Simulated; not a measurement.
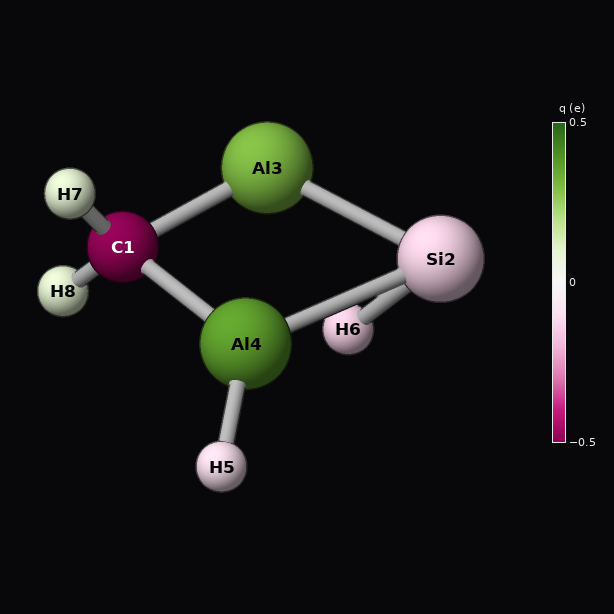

Atoms are coloured by their Mulliken charges. Computed geometry: PBE-D4/def2-SVP optimisation. No frequency run is at hand to confirm it as a minimum. Level of theory: RKS PBE-D4/def2-SVP.

List the Mulliken charges.

```tsv
atom	value (e)
C1	−0.48
Si2	−0.12
Al3	0.29
Al4	0.35
H5	−0.09
H6	−0.13
H7	0.09
H8	0.09
```

Mulliken values depend strongly on the basis set and can even reverse the polarity of a bond.

The run behind this (8 atoms in its input) needed 36 s of wall time on 2 threads of AMD EPYC 7R13. The host was shared with other jobs. The program was a development build.
